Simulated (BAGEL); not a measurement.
# C2H7AlO (SMILES C[CH2][AlH][OH]): HF/3-21G (density fitting with cc-pvqz-jkfit)

What is the energy change on altering one bond length of C2H7AlO at HF/3-21G (density fitting with cc-pvqz-jkfit)? 

The results are computed with BAGEL 1.2.2.

4 further runs of the same task are left out: 1 that didn't finish, 3 set aside as unsound or not needed.

## (1) The system as given

C2H7AlO has 11 atoms, charge 0, and is taken as a singlet. SMILES: `C[CH2][AlH][OH]`. The shape is that of a PBE0-D4/def2-TZVP optimisation. This is one conformer, not always the lowest.

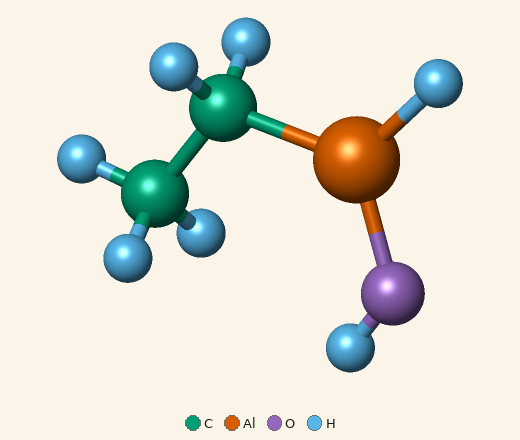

Viewed from a chosen angle; carbon teal, aluminium orange, oxygen purple, hydrogen blue.

## (2) A single-point energy at HF/3-21G (density fitting with cc-pvqz-jkfit)

Contents of calc.json:

```json
{ "bagel": [

{
  "title": "molecule",
  "basis": "3-21g",
  "df_basis": "cc-pvqz-jkfit",
  "angstrom": true,
  "geometry": [
    { "atom": "C", "xyz": [      -1.111600,       0.829400,       0.106400 ] },
    { "atom": "C", "xyz": [       0.175900,       0.388000,       0.802000 ] },
    { "atom": "Al", "xyz": [       1.254500,      -0.947900,      -0.137800 ] },
    { "atom": "O", "xyz": [       0.762600,      -1.576800,      -1.639300 ] },
    { "atom": "H", "xyz": [      -1.791000,      -0.011900,      -0.058700 ] },
    { "atom": "H", "xyz": [      -1.662600,       1.575000,       0.687600 ] },
    { "atom": "H", "xyz": [      -0.910600,       1.273300,      -0.872900 ] },
    { "atom": "H", "xyz": [      -0.049300,      -0.010000,       1.800700 ] },
    { "atom": "H", "xyz": [       0.818800,       1.256800,       0.997900 ] },
    { "atom": "H", "xyz": [       2.622300,      -1.522700,       0.412400 ] },
    { "atom": "H", "xyz": [      -0.043800,      -1.310100,      -2.077800 ] }
  ]
},

{ "title": "hf" },

{ "title": "print", "file": "orbitals.molden", "orbitals": true }

]}
```

The run is started by

```
$ BAGEL_NUM_THREADS=1 BAGEL calc.json > calc.out
```

Standard output:

```text
* using 1 threads per process

  ===============================================================
  ===============================================================

  *** Geometry ***

  { "atom" : "C", "xyz" : [     -2.100620,      1.567339,      0.201067 ] },
  { "atom" : "C", "xyz" : [      0.332403,      0.733214,      1.515560 ] },
  { "atom" : "Al", "xyz" : [      2.370661,     -1.791271,     -0.260404 ] },
  { "atom" : "O", "xyz" : [      1.441105,     -2.979720,     -3.097828 ] },
  { "atom" : "H", "xyz" : [     -3.384499,     -0.022488,     -0.110927 ] },
  { "atom" : "H", "xyz" : [     -3.141859,      2.976319,      1.299376 ] },
  { "atom" : "H", "xyz" : [     -1.720785,      2.406188,     -1.649542 ] },
  { "atom" : "H", "xyz" : [     -0.093163,     -0.018897,      3.402830 ] },
  { "atom" : "H", "xyz" : [      1.547308,      2.375008,      1.885758 ] },
  { "atom" : "H", "xyz" : [      4.955429,     -2.877486,      0.779323 ] },
  { "atom" : "H", "xyz" : [     -0.082770,     -2.475730,     -3.926473 ] },

  Number of auxiliary basis functions:      823

  Since a DF basis is specified, we compute 2- and 3-index integrals:
    o Being stored without compression. Storage requirement is 0.019 GB

  Number of basis functions:       54
  Number of electrons      :       40

    * METHOD: MOLECULE                             0.53

  *** RHF ***

  === Nuclear Repulsion ===
   154.6978061341

      * DIIS with orbital gradients will be used.

  === RHF iteration (3-21g) ===
      0       -394.29111365          0.02838370           0.05
      1       -394.41182442          0.01615949           0.05
      2       -394.46140419          0.00190528           0.05
      3       -394.46244133          0.00055978           0.05
      4       -394.46252076          0.00006533           0.05
      5       -394.46252352          0.00001310           0.05
      6       -394.46252362          0.00000372           0.05
      7       -394.46252362          0.00000138           0.05
      8       -394.46252362          0.00000030           0.05
      9       -394.46252362          0.00000012           0.05
     10       -394.46252362          0.00000004           0.05
     11       -394.46252362          0.00000001           0.05
    * SCF iteration converged.

    * Permanent dipole moment:
           (    0.674103,    -0.572120,    -0.180800) a.u.

    * METHOD: HF                                   0.74

    * METHOD: PRINT                                0.00

  ===============================================================
```

Run time: 1.6 s. Hardware: 1 thread of Intel Xeon 6975P-C (Granite Rapids), shared host; peak memory 0.12 GiB.

## (3) The distorted shape, same level

Contents of input.json:

```json
{ "bagel" : [

{
  "title" : "molecule",
  "basis" : "3-21g",
  "df_basis" : "cc-pvqz-jkfit",
  "angstrom" : true,
  "geometry" : [
    { "atom" : "C", "xyz" : [      -1.497879,       0.961830,      -0.102296 ] },
    { "atom" : "C", "xyz" : [       0.175900,       0.388000,       0.802000 ] },
    { "atom" : "Al", "xyz" : [       1.254500,      -0.947900,      -0.137800 ] },
    { "atom" : "O", "xyz" : [       0.762600,      -1.576800,      -1.639300 ] },
    { "atom" : "H", "xyz" : [      -2.177279,       0.120530,      -0.267396 ] },
    { "atom" : "H", "xyz" : [      -2.048879,       1.707430,       0.478904 ] },
    { "atom" : "H", "xyz" : [      -1.296879,       1.405730,      -1.081596 ] },
    { "atom" : "H", "xyz" : [      -0.049300,      -0.010000,       1.800700 ] },
    { "atom" : "H", "xyz" : [       0.818800,       1.256800,       0.997900 ] },
    { "atom" : "H", "xyz" : [       2.622300,      -1.522700,       0.412400 ] },
    { "atom" : "H", "xyz" : [      -0.043800,      -1.310100,      -2.077800 ] }
  ]
},

{
  "title" : "hf"
},

{
  "title" : "print",
  "file" : "orbitals.molden",
  "orbitals" : true
}

]}
```

The run is started by

```
$ BAGEL_NUM_THREADS=1 BAGEL input.json > input.out
```

Standard output:

```text
* using 1 threads per process

  ===============================================================
  ===============================================================

  *** Geometry ***

  { "atom" : "C", "xyz" : [     -2.830581,      1.817595,     -0.193311 ] },
  { "atom" : "C", "xyz" : [      0.332403,      0.733214,      1.515560 ] },
  { "atom" : "Al", "xyz" : [      2.370661,     -1.791271,     -0.260404 ] },
  { "atom" : "O", "xyz" : [      1.441105,     -2.979720,     -3.097828 ] },
  { "atom" : "H", "xyz" : [     -4.114461,      0.227769,     -0.505305 ] },
  { "atom" : "H", "xyz" : [     -3.871820,      3.226575,      0.904997 ] },
  { "atom" : "H", "xyz" : [     -2.450746,      2.656445,     -2.043920 ] },
  { "atom" : "H", "xyz" : [     -0.093163,     -0.018897,      3.402830 ] },
  { "atom" : "H", "xyz" : [      1.547308,      2.375008,      1.885758 ] },
  { "atom" : "H", "xyz" : [      4.955429,     -2.877486,      0.779323 ] },
  { "atom" : "H", "xyz" : [     -0.082770,     -2.475730,     -3.926473 ] },

  Number of auxiliary basis functions:      823

  Since a DF basis is specified, we compute 2- and 3-index integrals:
    o Being stored without compression. Storage requirement is 0.019 GB

  Number of basis functions:       54
  Number of electrons      :       40

    * METHOD: MOLECULE                             0.46

  *** RHF ***

  === Nuclear Repulsion ===
   147.5063373874

      * DIIS with orbital gradients will be used.

  === RHF iteration (3-21g) ===
      0       -394.24133036          0.02773829           0.06
      1       -394.35866702          0.01608596           0.05
      2       -394.40732556          0.00189628           0.05
      3       -394.40839271          0.00052961           0.05
      4       -394.40846677          0.00008804           0.05
      5       -394.40847096          0.00003234           0.05
      6       -394.40847132          0.00001324           0.05
      7       -394.40847141          0.00000315           0.05
      8       -394.40847142          0.00000138           0.05
      9       -394.40847142          0.00000043           0.05
     10       -394.40847142          0.00000012           0.05
     11       -394.40847142          0.00000005           0.05
     12       -394.40847142          0.00000002           0.05
     13       -394.40847142          0.00000001           0.05
    * SCF iteration converged.

    * Permanent dipole moment:
           (    0.666156,    -0.571466,    -0.188243) a.u.

    * METHOD: HF                                   0.85

    * METHOD: PRINT                                0.00

  ===============================================================
```

It took 1.6 s on 1 thread of Intel Xeon 6975P-C (Granite Rapids), shared host; peak memory 0.12 GiB.

## (4) What came out

Level: HF/3-21G (density fitting with cc-pvqz-jkfit).

| quantity | value |
| --- | --- |
| first shape: total energy | -394.46252 Eh |
| first shape: dipole moment | 2.29 D |
| first shape: HOMO energy | -10.45 eV |
| first shape: LUMO energy | 2.45 eV |
| first shape: HOMO–LUMO gap | 12.90 eV |
| distorted shape: total energy | -394.40847 Eh |
| distorted shape: dipole moment | 2.28 D |
| distorted shape: HOMO energy | -10.41 eV |
| distorted shape: LUMO energy | 2.49 eV |
| distorted shape: HOMO–LUMO gap | 12.89 eV |
| energy change with the C1–C2 bond stretched from 1.529 to 1.987 Å | 1.471 eV |

In words: With the C1–C2 bond stretched from 1.529 to 1.987 Å the energy rises by 1.47 eV (34 kcal/mol). The first shape isn't relaxed at this level, so the change isn't measured from a minimum.
